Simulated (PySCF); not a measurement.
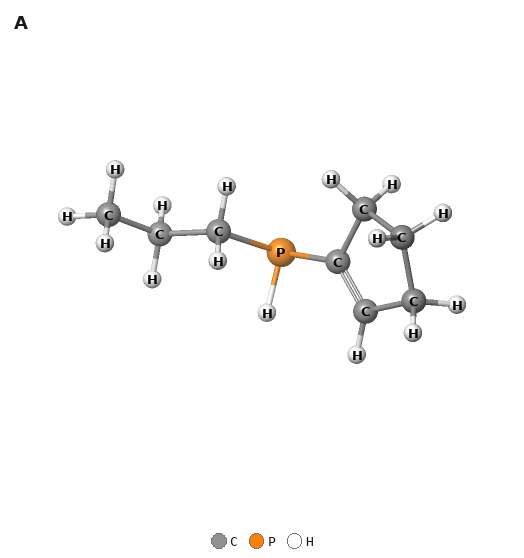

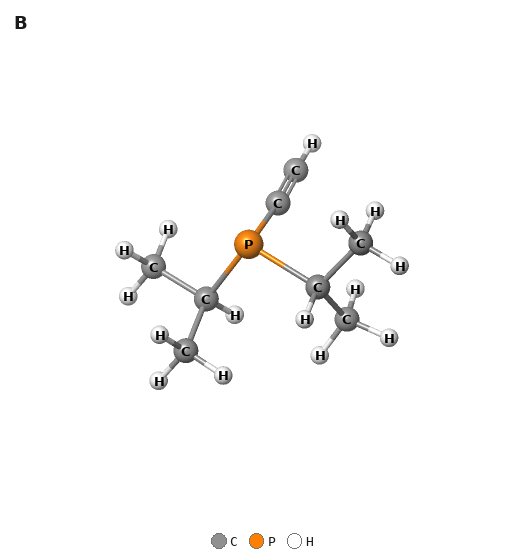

2 stationary structures of one formula. Geometries: GFN2-xTB. Electronic energies: PBE0/pcSseg-1 (PySCF 2.14.0), without zero-point energy. No frequency run is at hand to confirm each as a minimum. Each is one conformer, not always the lowest.

**Are they conformers, stereoisomers or constitutional isomers?**

They are constitutional isomers of C8H15P: A `CCCPC1=CCCC1`, B `C#CP(C(C)C)C(C)C`.

**Which structure is the most stable?**

A is lowest; B lies 128.4 kJ/mol above it.

The geometry is semi-empirical. Around P such bond lengths and angles can be off by a tenth of an ångström or more and by several degrees, and values that hang on the shape move with them.

Run times: of two timed runs behind this (PBE0/pcSseg-1 NMR shielding; inputs of 24 atoms), the shorter took 51 s of wall time and the longer 74 s, on one thread (processor not recorded).
